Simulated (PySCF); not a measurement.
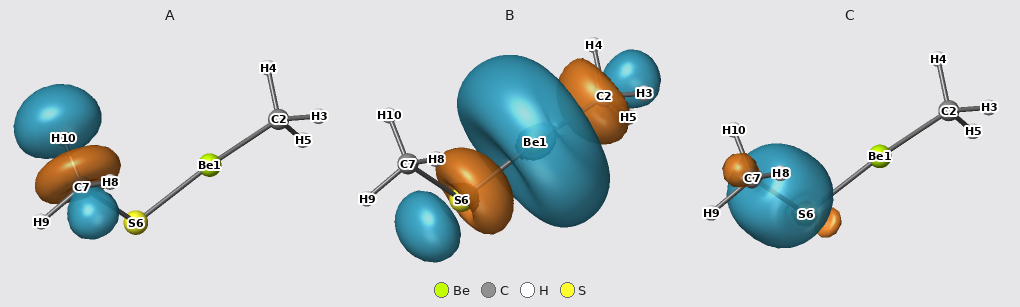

*BeMe(SMe) (C₂H₆BeS). Intrinsic bond orbitals (IBO), occupied and valence-virtual; each surface holds about 80 % of the orbital's density. Energies are diagonal elements of the Fock matrix.*

Level of theory: PBE0/def2-SVP (PySCF), at a geometry from GFN2-xTB. No frequency check shows the geometry to be a minimum. GFN2-xTB bond lengths at metals and heavier atoms can be off by up to 0.1 Å and shapes distorted, which carries into these values.

Cartesian coordinates (Å):

```
Be1      1.0471   -0.0626    0.0121
C2       2.7399    0.2671   -0.0004
H3       3.1351    0.6866    0.9225
H4       3.0559    0.9617   -0.7767
H5       3.3370   -0.6277   -0.1740
S6      -0.7678   -0.6414   -0.0010
C7      -1.9087    0.7900   -0.0003
H8      -1.7768    1.3657    0.9101
H9      -2.9123    0.3763   -0.0372
H10     -1.7293    1.4078   -0.8735
```

Identify each orbital.

By panel:
- A: σ* orbital H10–C7 (H10 58 %, C7 42 %; 9.4 eV)
- B: antibonding multicentre orbital mainly over Be1, C2 and S6 (Be1 68 %, C2 17 %, S6 14 %; 3.4 eV)
- C: σ bond S6–C7 (S6 52 %, C7 48 %; −14.3 eV)

Which has the smallest and which the largest spatial spread?

Smallest: C (1.03 Å); largest: B (1.78 Å).

Run time: the PySCF run behind this (10 atoms in its input) took 14 s of wall time on one thread of Intel Xeon at 2.5 GHz (Skylake/Cascade Lake). The host was shared, so the time is rough.
